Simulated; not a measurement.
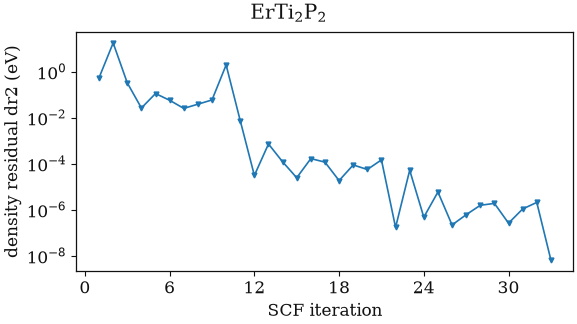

The plot shows the SCF iterations of a calculation: density residual dr2. The run starts from the density of an earlier run.

- system: ErTi2P2 (I4/mmm, 5 atoms in the cell)
- method: DFT, PAW plane waves, PBEsol, spin-orbit; cutoff 420 eV, 5×5×4 k-mesh, Fermi–Dirac smearing of 0.1 eV, spin-polarised

Question: Did the calculation converge?

Answer: The run converged; it took 33 iterations. The residual falls unevenly and jumps up by a factor of two or more 12 times on the way down, most sharply at step 23 (by a factor of about 300). The program keeps the magnetisation out of the quasi-Newton mixer until iteration 9 and then restarts the mixer with it. From the first spectrum the program read the system as a metal and chose the Kerker preconditioner. The state reached needn't be the lowest one.

The run behind this (5 atoms in its input) took 4.6 min on 2 threads (processor not recorded). The program was a development build.
